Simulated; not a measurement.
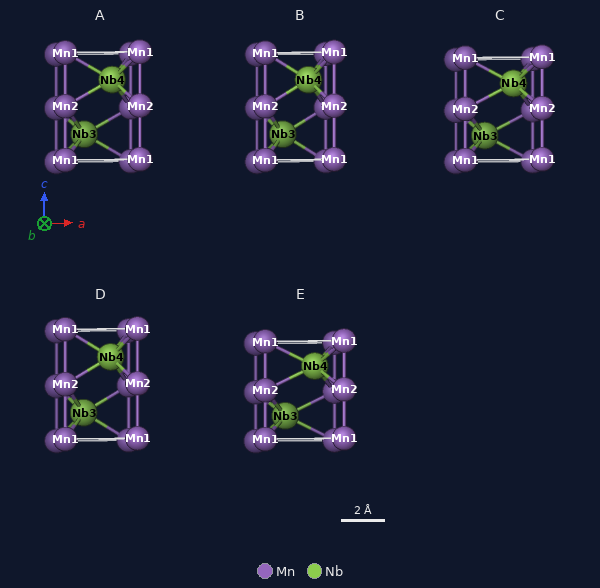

5 geometries from one relaxation of a crystal of MnNb (built on the nickel arsenide_194 type) (coarse preliminary run), in shuffled order. The picture is a ball-and-stick view of the cell of the calculation, seen from a free direction.

Case: nickel arsenide type (P6_3/mmc, No. 194).

Level of theory: DFT PBE, scalar-relativistic, plane waves, PAW. Set-up: plane-wave cutoff 420 eV; k-point mesh 6 × 6 × 4; occupations gaussian; smearing width 0.1 eV; no spin polarisation; cell and atoms relaxed; force threshold 0.04 eV/Å; at most 70 steps.

### Order the frames from highest to lowest energy.

B, D, A, C, E. They are steps 0, 1, 2, 3, 8, at +1.510 eV per cell of the calculation, +0.403 eV per cell of the calculation, +0.180 eV per cell of the calculation, +48.3 meV per cell of the calculation relative to the last. The atoms keep their places relative to the cell (all moves are under 0.005 Å). Cell: a = b 3.505 → 4.013 Å (+14.5 %), c 5.007 → 4.555 Å (−9.0 %). Volume +19.3 %. Some distances before and after: Mn1–Mn2 2.504 → 2.278 Å, Mn1–Nb3 2.379 → 2.582 Å, Nb3–Nb4 3.219 → 3.249 Å. Bond angles that change, for instance: Mn1–Nb3–Mn1 94.9° → 102.0°, Mn1–Nb3–Mn2 129.7° → 126.7°. The space group stays P6_3/mmc (No. 194). The energy falls by 1.510 eV per cell of the calculation in 6 accepted moves (8 points after the start). All forces vanish by symmetry, so only the cell relaxes. The pressure goes from 42.42 to −0.03 GPa. The SCF was repeated twice at an unchanged geometry on a basis and grid sized afresh for the cell, which shifted the energy by 30.6 meV per cell of the calculation at most. The run took 23 s on 1 thread of Intel(R) Xeon(R) Platinum 8375C CPU @ 2.90GHz (Ice Lake), with other jobs on the host, peak memory 0.41 GiB.
